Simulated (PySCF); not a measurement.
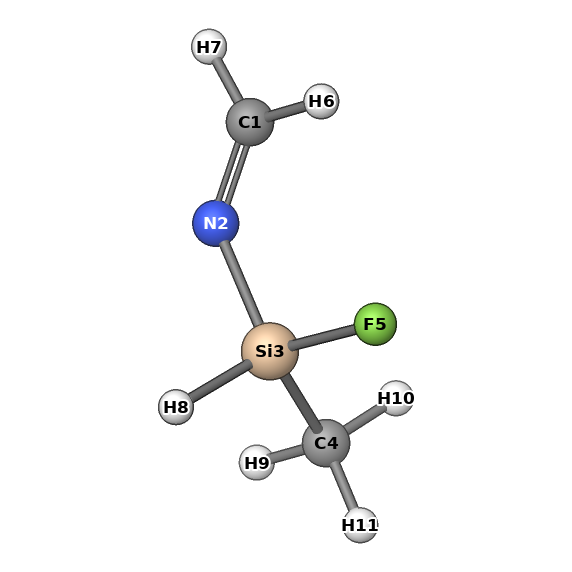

The computed structure is the end point of a PBE0-D3(BJ)/def2-SVP optimisation. No frequency run is at hand to confirm it as a minimum. Properties computed with B3LYP/pcJ-1 indirect spin-spin coupling, non-relativistic, gas phase (PySCF 2.14.0). Isotopes: 13C, 19F, 1H, 15N, 29Si.

Give the spin–spin coupling constants of these pairs, with the number of bonds between them: Si3/F5, Si3/H8, C1/Si3, N2/H6, N2/H8, Si3/H10, Si3/H9, Si3/H11, C4/F5, F5/H8, C1/F5, N2/H11, Si3/H7, F5/H11.

| pair | bonds apart | J (Hz) |
| --- | --- | --- |
| Si3, F5 | 1 | 433.1 |
| Si3, H8 | 1 | −270.7 |
| C1, Si3 | 2 | 4.5 |
| N2, H6 | 2 | 3.4 |
| N2, H8 | 2 | −8.0 |
| Si3, H10 | 2 | 10.6 |
| Si3, H9 | 2 | 3.3 |
| Si3, H11 | 2 | 5.7 |
| C4, F5 | 2 | 9.6 |
| F5, H8 | 2 | 59.6 |
| C1, F5 | 3 | 6.1 |
| N2, H11 | 3 | −4.1 |
| Si3, H7 | 3 | −26.5 |
| F5, H11 | 3 | −1.8 |

Density functionals are unreliable for couplings to fluorine, so those rows may be far off.

The B3LYP/pcJ-1 indirect spin-spin coupling run behind this (11 atoms in its input) needed 26 s of wall time on one thread (processor not recorded).
